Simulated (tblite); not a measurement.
Geometry relaxation of C3H11PSSi2 (part 1 of 2)

System: C3H11PSSi2.
Method: GFN2-xTB geometry optimisation, gas phase (tblite 0.8.0).

It belongs to a series of runs on one base structure; here: constitutional isomer.

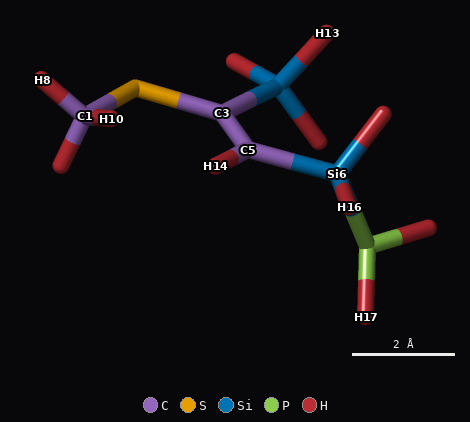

*The structure as given in the input (stick view, seen at a tilt; atoms are numbered from 1 in the order of the input).*

Bond lengths as drawn: C–C 1.33 Å, C–H 1.09 to 1.13 Å, C–S 1.79 to 1.80 Å, C–Si 1.83 to 1.87 Å, H–P 1.43 to 1.45 Å, H–Si 1.44 to 1.50 Å and P–Si 2.19 Å.

The input
```
{"job": {"kind": "relax", "xc": "GFN2-xTB", "basis": "xTB"}, "charge": 0, "multiplicity": 1}
C     -3.131700    -1.507000    -0.072200
S     -2.458700     0.042000    -0.708700
C     -0.774700     0.351800    -0.194100
Si    -0.005000     1.938800    -0.816200
C     -0.069200    -0.463200     0.589100
Si     1.652300    -0.072400     1.061000
P      3.097100    -0.122900    -0.578000
H     -4.252300    -1.407100     0.031600
H     -2.956500    -2.305000    -0.816900
H     -2.782100    -1.799800     0.936400
H     -0.867400     2.448000    -1.854000
H      1.317500     1.710400    -1.368600
H      0.165500     2.881800     0.338100
H     -0.512100    -1.397600     0.947900
H      1.757300     1.206100     1.804000
H      2.062300    -1.118000     2.041900
H      3.780400    -1.389400    -0.744200
H      3.968500     1.009900    -0.608700
```

The first line tells a small driver script what to run in tblite; the rest is the geometry in Å.

Run on 1 CPU thread, shared host.

Launched with:
```bash
OMP_NUM_THREADS=1 python <driver script> task.json out
```

The program's output
```
step      E/eV     max force
  0    -575.85685    2.402
  1    -576.11642    1.741
  2    -576.35246    1.551
  3    -576.52597    1.325
  4    -576.70345    1.528
  5    -576.76916    0.906
  6    -576.81133    0.390
  7    -576.82735    0.408
  8    -576.86319    0.484
  9    -576.88075    0.363
 10    -576.89902    0.371
 11    -576.91573    0.487
 12    -576.94231    0.568
 13    -576.96227    0.390
 14    -576.97215    0.175
 15    -576.97729    0.158
 16    -576.98101    0.181
 17    -576.98544    0.181
 18    -576.99129    0.198
 19    -576.99692    0.157
 20    -577.00081    0.119
 21    -577.00366    0.147
 22    -577.00695    0.135
 23    -577.01080    0.197
 24    -577.01469    0.199
 25    -577.01813    0.146
 26    -577.02136    0.146
 27    -577.02526    0.158
 28    -577.03013    0.166
 29    -577.03452    0.179
 30    -577.03720    0.129
 31    -577.03866    0.073
 32    -577.03956    0.066
 33    -577.04060    0.090
 34    -577.04234    0.124
 35    -577.04473    0.132
 36    -577.04691    0.129
 37    -577.04816    0.089
 38    -577.04882    0.073
 39    -577.04952    0.088
 40    -577.05068    0.124
 41    -577.05200    0.126
 42    -577.05291    0.081
 43    -577.05334    0.044
 44    -577.05366    0.045
 45    -577.05412    0.066
 46    -577.05479    0.082
 47    -577.05559    0.065
 48    -577.05637    0.059
 49    -577.05699    0.072
 50    -577.05747    0.066
 51    -577.05790    0.056
 52    -577.05841    0.062
 53    -577.05906    0.059
 54    -577.05982    0.087
 55    -577.06052    0.079
 56    -577.06111    0.053
 57    -577.06155    0.046
 58    -577.06185    0.054
 59    -577.06205    0.047
 60    -577.06220    0.036
 61    -577.06235    0.031
 62    -577.06252    0.041
 63    -577.06265    0.032
 64    -577.06277    0.026
 65    -577.06290    0.038
 66    -577.06304    0.046
 67    -577.06318    0.039
 68    -577.06332    0.026
 69    -577.06344    0.032
 70    -577.06358    0.041
 71    -577.06373    0.051
 72    -577.06389    0.043
 73    -577.06402    0.031
 74    -577.06411    0.021
 75    -577.06416    0.019
 76    -577.06422    0.026
 77    -577.06430    0.037
 78    -577.06439    0.035
 79    -577.06446    0.019
 80    -577.06449    0.013
 81    -577.06452    0.015
 82    -577.06456    0.025
 83    -577.06461    0.028
 84    -577.06467    0.020
 85    -577.06471    0.015
 86    -577.06474    0.013
 87    -577.06477    0.021
 88    -577.06481    0.025
 89    -577.06486    0.019
 90    -577.06488    0.011
 91    -577.06489    0.007
```

Trajectory as extended XYZ (Å, eV, eV/Å), 27 of the 92 frames kept, from step=0 to step=91
```
18
Properties=species:S:1:pos:R:3:forces:R:3 step=0 energy=-575.85685
C    -3.1317   -1.5070   -0.0722   -0.9500  -0.9930   0.5050
S    -2.4587    0.0420   -0.7087    0.1490   0.7360  -0.1080
C    -0.7747    0.3518   -0.1941   -0.6390  -0.7350   0.1680
Si   -0.0050    1.9388   -0.8162   -0.0160   0.9060   0.1900
C    -0.0692   -0.4632    0.5891   -0.9840  -0.6180  -0.3120
Si    1.6523   -0.0724    1.0610    1.4590  -0.2070   1.8970
P     3.0971   -0.1229   -0.5780   -0.0020  -0.2180  -2.1000
H    -4.2523   -1.4071    0.0316    1.1520   0.2700  -0.2850
H    -2.9565   -2.3050   -0.8169    0.1130   0.3210   0.5070
H    -2.7821   -1.7998    0.9364    0.1640   0.2760  -0.6740
H    -0.8674    2.4480   -1.8540   -0.2850   0.2240  -0.1930
H     1.3175    1.7104   -1.3686    0.1200  -0.0580  -0.1180
H     0.1655    2.8818    0.3381   -0.2270  -0.3160  -0.3900
H    -0.5121   -1.3976    0.9479    0.1560   0.2460  -0.0710
H     1.7573    1.2061    1.8040    0.0010  -0.1410  -0.2450
H     2.0623   -1.1180    2.0419   -0.1420   0.1370  -0.1440
H     3.7804   -1.3894   -0.7442    0.0310   1.4530   0.7960
H     3.9685    1.0099   -0.6087   -0.0990  -1.2830   0.5770
18
Properties=species:S:1:pos:R:3:forces:R:3 step=4 energy=-576.70345
C    -3.1466   -1.5333   -0.0619    0.4650   0.7620  -0.2990
S    -2.4819    0.0862   -0.7058    0.0590  -0.3210   0.2370
C    -0.8069    0.3227   -0.1869    0.6720   0.2320   0.1320
Si   -0.0303    1.9773   -0.8236   -0.2550  -0.5990  -0.2650
C    -0.0659   -0.4935    0.5796    0.2500   0.3530   0.0270
Si    1.7419   -0.1034    1.1467   -0.7150  -0.1410  -1.3430
P     2.9836   -0.1239   -0.8400   -0.0810  -0.0150   0.5660
H    -4.2039   -1.3618    0.0028   -0.3780   0.0140   0.0540
H    -2.9324   -2.3024   -0.7795    0.1340  -0.2690  -0.2520
H    -2.7384   -1.7757    0.9003    0.1840   0.0510   0.3280
H    -0.9063    2.4847   -1.8744   -0.0550   0.1020   0.0570
H     1.3120    1.7085   -1.3777   -0.2950   0.1110   0.0270
H     0.1308    2.8666    0.3152   -0.1390   0.1900   0.1580
H    -0.5096   -1.4106    0.9527    0.0900  -0.0620  -0.0010
H     1.7686    1.2137    1.7882    0.1690  -0.0110   0.0150
H     2.0742   -1.1592    2.0804    0.2450  -0.2280   0.2210
H     3.8262   -1.2099   -0.6147   -0.0500   0.1780   0.2380
H     3.9763    0.8204   -0.5131   -0.2990  -0.3480   0.1000
18
Properties=species:S:1:pos:R:3:forces:R:3 step=7 energy=-576.82735
C    -3.1270   -1.5069   -0.0721   -0.0310  -0.1730   0.0880
S    -2.4708    0.0807   -0.6921    0.2350   0.1720   0.0180
C    -0.7818    0.3309   -0.1826   -0.1000  -0.0860  -0.0260
Si   -0.0475    1.9578   -0.8347   -0.0660   0.2080   0.0530
C    -0.0570   -0.4879    0.5829   -0.0880  -0.1020  -0.0180
Si    1.7201   -0.1174    1.0901    0.1550  -0.0990   0.1270
P     2.9656   -0.1287   -0.8322    0.0130  -0.1630   0.1360
H    -4.2080   -1.3574    0.0023    0.2640  -0.0070  -0.0120
H    -2.9223   -2.3086   -0.7842    0.0640   0.1660   0.0740
H    -2.7260   -1.7650    0.9070    0.0120   0.1570  -0.0970
H    -0.9156    2.4949   -1.8730   -0.1040   0.0510   0.0160
H     1.2928    1.7155   -1.3787   -0.1220   0.0550  -0.0620
H     0.1153    2.8713    0.3151   -0.1740  -0.0680  -0.1410
H    -0.5003   -1.4096    0.9509    0.0690   0.0250  -0.0150
H     1.7814    1.2036    1.7813    0.1090  -0.3310  -0.2130
H     2.0881   -1.1662    2.0860    0.0300   0.2360  -0.2960
H     3.8266   -1.1838   -0.5838   -0.0880  -0.0450   0.2100
H     3.9576    0.7831   -0.4939   -0.1790   0.0050   0.1580
18
Properties=species:S:1:pos:R:3:forces:R:3 step=10 energy=-576.89902
C    -3.1037   -1.4974   -0.0715    0.1310   0.1560  -0.0120
S    -2.4389    0.1011   -0.6801   -0.2860  -0.0120  -0.1280
C    -0.7705    0.3274   -0.1822    0.0170   0.0530  -0.0270
Si   -0.0774    1.9702   -0.8411   -0.0210  -0.0180  -0.0720
C    -0.0529   -0.4960    0.5809    0.0400  -0.0680  -0.0380
Si    1.7236   -0.1474    1.0614   -0.0510   0.0180   0.0040
P     2.9442   -0.1602   -0.8253    0.1560  -0.0760  -0.1570
H    -4.1751   -1.3493   -0.0015   -0.0500   0.0510  -0.0020
H    -2.8964   -2.2917   -0.7794    0.1450   0.0040  -0.0470
H    -2.7048   -1.7302    0.9051    0.1060   0.0020   0.1310
H    -0.9474    2.5159   -1.8707   -0.1410   0.0190  -0.0130
H     1.2545    1.7317   -1.3927    0.0060   0.0320  -0.0980
H     0.0677    2.8696    0.2969   -0.1110   0.1390   0.1280
H    -0.4856   -1.4148    0.9500   -0.0830  -0.1130   0.0150
H     1.8144    1.1450    1.7392    0.0930   0.1600   0.0030
H     2.1113   -1.1451    2.0489    0.1440  -0.2460   0.0860
H     3.8177   -1.1681   -0.5085    0.0020  -0.3450   0.1370
H     3.9105    0.7456   -0.4412   -0.0980   0.2430   0.0900
18
Properties=species:S:1:pos:R:3:forces:R:3 step=14 energy=-576.97215
C    -3.0599   -1.4673   -0.0659   -0.0750  -0.0370   0.0230
S    -2.4489    0.1282   -0.6944    0.1260   0.0120   0.0540
C    -0.7669    0.3277   -0.1905   -0.0740   0.0020  -0.0390
Si   -0.1128    1.9911   -0.8552   -0.0020  -0.0170   0.0510
C    -0.0575   -0.5194    0.5625   -0.1070   0.0790  -0.0620
Si    1.7226   -0.1815    1.0382   -0.0090  -0.0410  -0.0270
P     2.9747   -0.2198   -0.8316    0.0840  -0.0400   0.0900
H    -4.1369   -1.3355   -0.0042   -0.0010  -0.0680   0.0250
H    -2.8316   -2.2597   -0.7764    0.0950   0.0490   0.1060
H    -2.6613   -1.6852    0.9219    0.0260   0.0590  -0.1020
H    -1.0165    2.5391   -1.8670   -0.0270  -0.0680   0.0770
H     1.2128    1.7596   -1.4338   -0.0250   0.0490  -0.0240
H    -0.0145    2.8955    0.2982   -0.0440   0.0000  -0.0440
H    -0.4889   -1.4401    0.9466   -0.0590   0.0940  -0.1350
H     1.8746    1.1179    1.6913    0.0060   0.1510   0.0340
H     2.1696   -1.1739    2.0161    0.0100  -0.1690   0.0400
H     3.8022   -1.2418   -0.3991    0.0550   0.0780   0.0000
H     3.8304    0.7715   -0.3683    0.0190  -0.1330  -0.0690
18
Properties=species:S:1:pos:R:3:forces:R:3 step=18 energy=-576.99129
C    -3.0558   -1.4584   -0.0629    0.0850   0.0440  -0.0080
S    -2.4456    0.1382   -0.6928   -0.1820   0.0270  -0.0730
C    -0.7745    0.3345   -0.2004    0.0860   0.0640   0.0230
Si   -0.1223    1.9949   -0.8525    0.0080   0.0410  -0.0470
C    -0.0646   -0.5104    0.5504    0.1050  -0.0090   0.0440
Si    1.7217   -0.1946    1.0417   -0.0160   0.0360   0.1080
P     2.9866   -0.2466   -0.8236   -0.1080  -0.0250   0.0380
H    -4.1329   -1.3467   -0.0004   -0.0070  -0.0580  -0.0030
H    -2.7926   -2.2480   -0.7577    0.0140  -0.0510  -0.0430
H    -2.6408   -1.6611    0.9154    0.0050   0.0320   0.1320
H    -1.0432    2.5301   -1.8495   -0.0660  -0.0210  -0.0080
H     1.1959    1.7782   -1.4491    0.0080   0.0280  -0.0010
H    -0.0459    2.9041    0.2914    0.0000   0.0450   0.0460
H    -0.5068   -1.4301    0.9157   -0.0360  -0.0140  -0.0410
H     1.8892    1.1302    1.6800   -0.0320  -0.1580  -0.0520
H     2.1804   -1.2136    2.0097   -0.1090   0.0590  -0.1010
H     3.8190   -1.2420   -0.3657    0.1270  -0.0650   0.0250
H     3.8233    0.7478   -0.3612    0.1170   0.0250  -0.0360
18
Properties=species:S:1:pos:R:3:forces:R:3 step=21 energy=-577.00366
C    -3.0434   -1.4494   -0.0591    0.0500  -0.0320   0.0310
S    -2.4567    0.1507   -0.6986    0.0400  -0.0010   0.0180
C    -0.7731    0.3466   -0.2058   -0.0390   0.0230   0.0220
Si   -0.1292    2.0061   -0.8541   -0.0220   0.0650  -0.0220
C    -0.0643   -0.5025    0.5430   -0.0860  -0.0110  -0.0350
Si    1.7175   -0.2025    1.0545   -0.0450  -0.0370  -0.1350
P     2.9914   -0.2745   -0.8007    0.0500  -0.0030  -0.0230
H    -4.1259   -1.3663    0.0030    0.0890  -0.0350  -0.0280
H    -2.7584   -2.2415   -0.7460   -0.0150  -0.0060   0.0010
H    -2.6258   -1.6347    0.9247   -0.0390   0.0420   0.0580
H    -1.0745    2.5190   -1.8357   -0.0750   0.0260  -0.0690
H     1.1827    1.7985   -1.4625    0.0460   0.0250   0.0040
H    -0.0723    2.9166    0.2901    0.0360   0.0480   0.0430
H    -0.5248   -1.4224    0.8839    0.0430  -0.0470   0.0270
H     1.8976    1.1191    1.6644   -0.0230   0.0090   0.0800
H     2.1743   -1.2371    1.9888   -0.0850  -0.0350   0.0670
H     3.8460   -1.2550   -0.3378    0.0360  -0.0050   0.0120
H     3.8298    0.7356   -0.3636    0.0400  -0.0280  -0.0500
18
Properties=species:S:1:pos:R:3:forces:R:3 step=24 energy=-577.01469
C    -3.0241   -1.4481   -0.0509   -0.0290  -0.0170   0.0180
S    -2.4647    0.1584   -0.7013    0.0860  -0.0380   0.0640
C    -0.7788    0.3639   -0.2064   -0.0730   0.0050  -0.0250
Si   -0.1365    2.0279   -0.8596   -0.0460   0.0240   0.0330
C    -0.0754   -0.4980    0.5328   -0.0320   0.0150  -0.0560
Si    1.7069   -0.2114    1.0481    0.0330  -0.0210  -0.0080
P     3.0036   -0.2956   -0.7886    0.1740  -0.0580  -0.0770
H    -4.1074   -1.3902    0.0001    0.0060   0.0300  -0.0220
H    -2.7355   -2.2411   -0.7367    0.0850   0.0120   0.0940
H    -2.6232   -1.6085    0.9461   -0.0010  -0.0070  -0.0560
H    -1.1103    2.5129   -1.8378    0.0490   0.0210   0.0140
H     1.1826    1.8193   -1.4691   -0.0780   0.0490   0.0500
H    -0.0807    2.9352    0.2972    0.0310  -0.0220  -0.0920
H    -0.5324   -1.4246    0.8630    0.0340   0.0050   0.0040
H     1.8944    1.1079    1.6688   -0.0310  -0.0430   0.0490
H     2.1445   -1.2585    1.9836   -0.0980   0.0140   0.0300
H     3.8775   -1.2646   -0.3201   -0.0810   0.0570  -0.0030
H     3.8511    0.7216   -0.3809   -0.0310  -0.0270  -0.0180
18
Properties=species:S:1:pos:R:3:forces:R:3 step=28 energy=-577.03013
C    -2.9906   -1.4390   -0.0348   -0.0100   0.0100  -0.0010
S    -2.4682    0.1713   -0.6944   -0.1540   0.0260  -0.0560
C    -0.7926    0.3905   -0.2128    0.0800  -0.0560   0.0080
Si   -0.1728    2.0629   -0.8650   -0.0290  -0.0970   0.0030
C    -0.0868   -0.4895    0.5016    0.1390  -0.0040   0.0010
Si    1.6999   -0.2403    1.0228    0.0540   0.0210  -0.0720
P     3.0481   -0.3544   -0.7933   -0.1520   0.0590   0.0190
H    -4.0739   -1.4156   -0.0113   -0.0590   0.0090  -0.0190
H    -2.6537   -2.2339   -0.6929    0.0760  -0.0290   0.0430
H    -2.6041   -1.5579    0.9705   -0.0120  -0.0530   0.0580
H    -1.1688    2.5168   -1.8334    0.0480   0.0580  -0.0120
H     1.1448    1.8740   -1.4750   -0.0150   0.0130   0.0080
H    -0.1090    2.9669    0.2831    0.0160   0.0700   0.0250
H    -0.5370   -1.4241    0.8220    0.0120   0.0580  -0.0430
H     1.8961    1.0653    1.6721   -0.0090  -0.0380   0.0030
H     2.0838   -1.2962    1.9737   -0.0640   0.0090  -0.0100
H     3.9148   -1.2752   -0.2541    0.0650  -0.1400   0.0500
H     3.8614    0.6847   -0.3904    0.0160   0.0840  -0.0070
18
Properties=species:S:1:pos:R:3:forces:R:3 step=32 energy=-577.03956
C    -2.9790   -1.4387   -0.0225   -0.0040  -0.0080   0.0230
S    -2.4843    0.1754   -0.6933    0.0360  -0.0140   0.0450
C    -0.7982    0.3980   -0.2189   -0.0140  -0.0020  -0.0530
Si   -0.1925    2.0735   -0.8624    0.0230   0.0380   0.0050
C    -0.0802   -0.4834    0.4796   -0.0090  -0.0100  -0.0460
Si    1.7046   -0.2491    1.0044   -0.0110   0.0110   0.0410
P     3.0688   -0.3776   -0.7876    0.0120  -0.0150   0.0030
H    -4.0643   -1.4338   -0.0214    0.0050  -0.0500  -0.0200
H    -2.6017   -2.2351   -0.6584    0.0030   0.0020   0.0190
H    -2.6061   -1.5423    0.9915   -0.0580   0.0040   0.0320
H    -1.1850    2.5265   -1.8343    0.0350   0.0550  -0.0050
H     1.1269    1.9054   -1.4720    0.0170  -0.0210  -0.0130
H    -0.1107    2.9929    0.2763   -0.0220   0.0080  -0.0010
H    -0.5353   -1.4154    0.7942    0.0260  -0.0200  -0.0130
H     1.8874    1.0390    1.6842    0.0250   0.0310  -0.0040
H     2.0263   -1.3119    1.9692    0.0010  -0.0230  -0.0170
H     3.9382   -1.3003   -0.2294   -0.0380   0.0420  -0.0070
H     3.8762    0.6831   -0.4110   -0.0270  -0.0280   0.0110
18
Properties=species:S:1:pos:R:3:forces:R:3 step=35 energy=-577.04473
C    -2.9752   -1.4415   -0.0100   -0.0090  -0.0350   0.0090
S    -2.4893    0.1750   -0.6825   -0.0510  -0.0110  -0.0030
C    -0.8002    0.3965   -0.2367    0.0960   0.0850   0.0320
Si   -0.1951    2.0837   -0.8600    0.0280   0.0390  -0.0720
C    -0.0736   -0.4835    0.4556   -0.0040   0.0020   0.0100
Si    1.7068   -0.2498    1.0026   -0.0960   0.0200   0.0820
P     3.0688   -0.3877   -0.7826    0.0790  -0.0490  -0.0360
H    -4.0601   -1.4575   -0.0330    0.0010  -0.0110  -0.0230
H    -2.5759   -2.2354   -0.6353    0.0240  -0.0040   0.0290
H    -2.6262   -1.5366    1.0135   -0.0300   0.0100   0.0220
H    -1.1806    2.5516   -1.8378    0.0650   0.0170   0.0430
H     1.1264    1.9121   -1.4761   -0.0530  -0.0060   0.0410
H    -0.1189    3.0116    0.2768   -0.0180  -0.0630  -0.0370
H    -0.5265   -1.4149    0.7748    0.0090  -0.0330  -0.0270
H     1.8925    1.0394    1.6886    0.0140  -0.0430  -0.0290
H     2.0011   -1.3283    1.9628    0.0140   0.0300  -0.0350
H     3.9418   -1.3039   -0.2166   -0.0560   0.0520  -0.0210
H     3.8752    0.6755   -0.4160   -0.0140  -0.0020   0.0140
18
Properties=species:S:1:pos:R:3:forces:R:3 step=38 energy=-577.04882
C    -2.9625   -1.4426    0.0057    0.0040   0.0070   0.0020
S    -2.4963    0.1791   -0.6718   -0.0030  -0.0010  -0.0160
C    -0.7971    0.4079   -0.2504   -0.0390   0.0270   0.0560
Si   -0.2061    2.1032   -0.8654    0.0050  -0.0190  -0.0130
C    -0.0703   -0.4817    0.4289   -0.0260   0.0190   0.0350
Si    1.7005   -0.2587    0.9970    0.0110  -0.0060  -0.0360
P     3.0812   -0.4162   -0.7787   -0.0310   0.0280  -0.0110
H    -4.0457   -1.4845   -0.0477    0.0020  -0.0010  -0.0210
H    -2.5283   -2.2319   -0.6013    0.0270  -0.0130   0.0350
H    -2.6400   -1.5158    1.0400   -0.0260  -0.0040   0.0090
H    -1.1887    2.5784   -1.8360    0.0040   0.0220  -0.0180
H     1.1102    1.9315   -1.4806    0.0340  -0.0070   0.0090
H    -0.1406    3.0297    0.2701   -0.0010  -0.0480   0.0060
H    -0.5194   -1.4170    0.7436   -0.0260  -0.0050  -0.0530
H     1.9035    1.0225    1.6855    0.0070   0.0020  -0.0020
H     1.9720   -1.3482    1.9477    0.0310   0.0080   0.0050
H     3.9492   -1.3090   -0.1828    0.0210  -0.0280   0.0130
H     3.8694    0.6598   -0.4154    0.0060   0.0170   0.0000
18
Properties=species:S:1:pos:R:3:forces:R:3 step=42 energy=-577.05291
C    -2.9614   -1.4474    0.0168    0.0050   0.0100  -0.0010
S    -2.5031    0.1756   -0.6679    0.0180   0.0060   0.0140
C    -0.8054    0.4224   -0.2416   -0.0570  -0.0470  -0.0330
Si   -0.2026    2.1070   -0.8734   -0.0220  -0.0130   0.0430
C    -0.0754   -0.4742    0.4249   -0.0080  -0.0040  -0.0050
Si    1.6965   -0.2580    0.9924    0.0180  -0.0020  -0.0020
P     3.0813   -0.4178   -0.7794    0.0160  -0.0040   0.0000
H    -4.0420   -1.5037   -0.0671    0.0010  -0.0020  -0.0300
H    -2.5000   -2.2375   -0.5685    0.0220  -0.0110   0.0120
H    -2.6710   -1.5136    1.0612   -0.0020   0.0400   0.0060
H    -1.1730    2.6072   -1.8426   -0.0050  -0.0120  -0.0350
H     1.1194    1.9304   -1.4749    0.0190  -0.0190   0.0010
H    -0.1451    3.0191    0.2703    0.0210   0.0190   0.0460
H    -0.5206   -1.4211    0.7090   -0.0230   0.0190   0.0080
H     1.9098    1.0196    1.6858   -0.0070  -0.0040  -0.0100
H     1.9662   -1.3505    1.9410    0.0240   0.0100  -0.0010
H     3.9486   -1.3131   -0.1781   -0.0150   0.0290  -0.0150
H     3.8688    0.6618   -0.4197   -0.0050  -0.0120   0.0030
```

Run time: the GFN2-xTB geometry optimisation behind this (18 atoms in its input) needed 4 s of wall time on one thread of Intel Xeon at 2.5 GHz, with a peak memory of 0.18 GiB. The machine was shared with other jobs.
